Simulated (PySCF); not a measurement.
**C$_{4}$H$_{10}$OSi (SMILES CCO[SiH]1CC1): density, localisation and related maps**

Input file:

```
{"job": {"kind": "nmr", "xc": "PBE0", "basis": "pcSseg-1", "pop": false}, "charge": 0, "multiplicity": 1}
C      1.902500    -0.359400    -0.806100
C      0.672200     0.273700    -0.095700
O      0.421600    -0.419800     1.074600
Si    -1.098700    -0.786100     1.599000
C     -2.656400    -0.672400     0.435200
C     -2.462100     0.474800     1.470200
H      1.568400    -1.182200    -1.401200
H      2.485700    -0.749300     0.103700
H      2.409200     0.465900    -1.317400
H      1.023300     1.240900     0.255500
H     -0.234000     0.349800    -0.805600
H     -1.015300    -1.747900     2.671800
H     -2.443900    -0.344000    -0.512000
H     -3.506800    -1.252100     0.405600
H     -2.277100     1.402800     0.951800
H     -3.208800     0.469400     2.220400
```

Command:

```sh
OMP_NUM_THREADS=1 python probes_run.py task.json out
```

Geometry: GFN2-xTB, MD frame at 250 fs, 400 K.

Level of theory: PBE0/pcSseg-1, SCF density, gas phase, non-relativistic in PySCF 2.14.0.

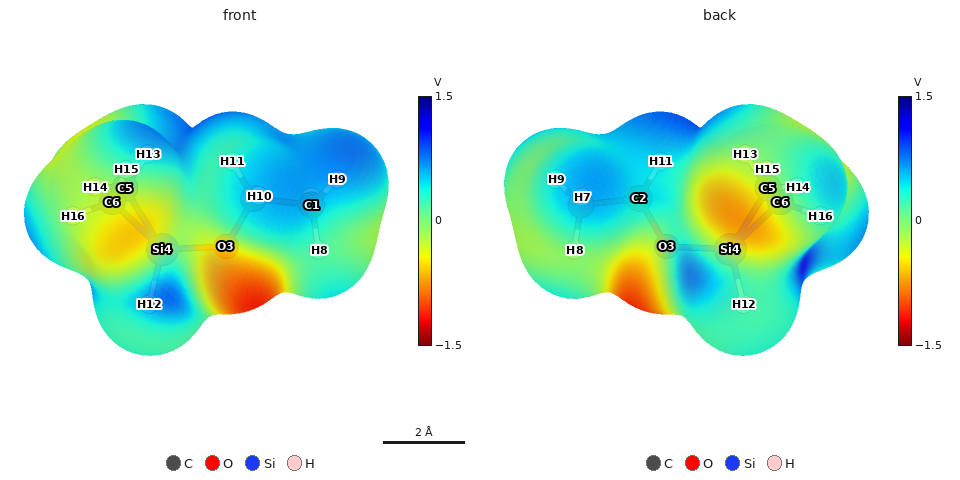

Figure 1. The electrostatic potential painted on the density surface at 0.002 e/bohr³, seen from the front and from behind; red is negative and blue positive.

Q: Which sites attract a positive test charge, and which a negative one?

A: A positive charge is drawn to the negative regions and a negative charge to the positive ones. The most negative region (about −1.1 V) lies over O3, the most positive (about +0.9 V) over Si4 and H11. O3 is a likely acceptor of a hydrogen bond.

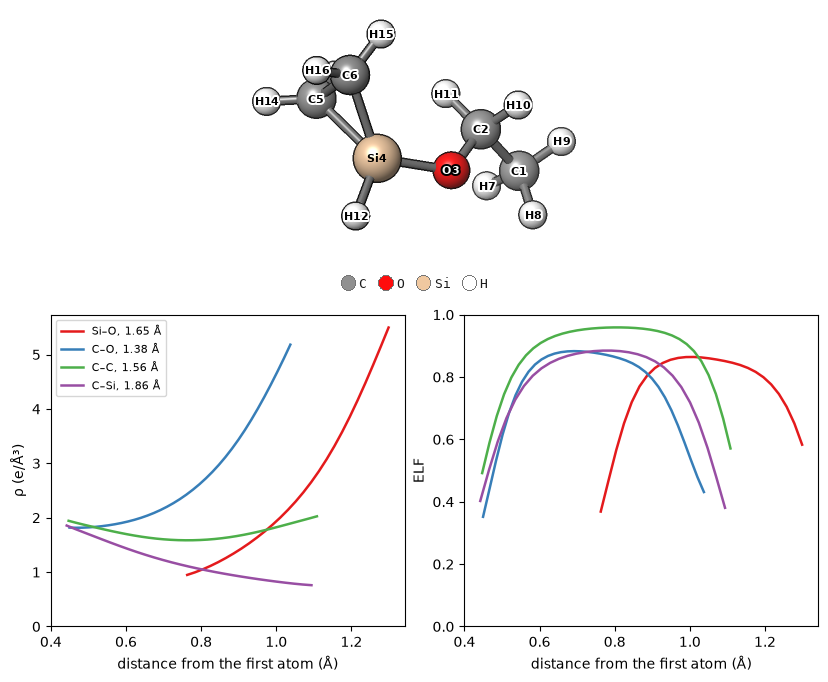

Figure 2. Total electron density and ELF along straight lines between neighbouring atoms. The curves leave out the atomic cores. The structure is drawn too.

Q: Compare the contacts.

A: Si–O (1.65 Å): the density is about 1.1 e/Å³ at the midpoint; the ELF peaks at about 0.85 between the atoms (a polar covalent bond).
C–O (1.38 Å): ρ is about 2.1 e/Å³ halfway, with its minimum of 1.8 e/Å³ about 0.5 Å from C; the ELF peaks at about 0.90 between the atoms: a shared but strongly polarised pair.
C–C (1.56 Å): ρ at the midpoint is about 1.6 e/Å³; the ELF peaks at about 0.95 between the atoms; a shared electron pair.
C–Si (1.86 Å): ρ at the midpoint is about 0.89 e/Å³; the ELF peaks at about 0.90 between the atoms, as expected for a covalent bond.

Cost: the PBE0/pcSseg-1 NMR shielding run behind this (16 atoms in its input) took 1.7 min of wall time on one thread of Intel Xeon at 2.5 GHz, with a peak memory of 0.76 GiB. The host was shared, so the time is rough.
